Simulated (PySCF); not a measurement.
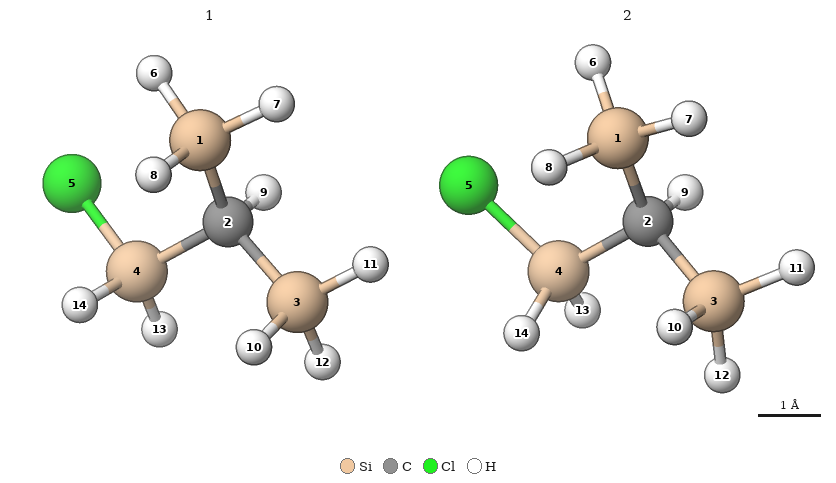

Two geometries of CH$_{9}$ClSi$_{3}$, drawn at one scale. One is the start of a relaxation, the other its converged end. The picture is a ball-and-stick view, seen at a tilt.

All numbers below come from PBE0-D3(BJ)/def2-SVP geometry optimisation, gas phase in PySCF. 

> Which geometry has the lower energy?

Structure 2 is the relaxed one. The start comes from GFN2-xTB. Its atoms were then displaced at random by about 0.01 Å. After 23 geometry steps the energy has fallen by 3.82 kcal/mol. The atom that moves furthest after the best rigid fit is Cl5 (0.66 Å). By element the largest moves are Cl 0.66 Å, H 0.62 Å, Si 0.07 Å, C 0.05 Å. Near-neighbour distances that change, for instance: Si4–H13 1.412 → 1.490 Å, Si1–H8 1.452 → 1.494 Å, Si3–H11 1.459 → 1.493 Å, C2–H9 1.075 → 1.106 Å. Bond angles that change, for instance: H13–Si4–H14 113.0° → 110.1°, Cl5–Si4–H13 105.3° → 107.7°. Among other motions, groups turn about C2–Si4 by about 25°. Cost: 5.1 min on 1 thread of Arm Neoverse N1, with other jobs on the host.
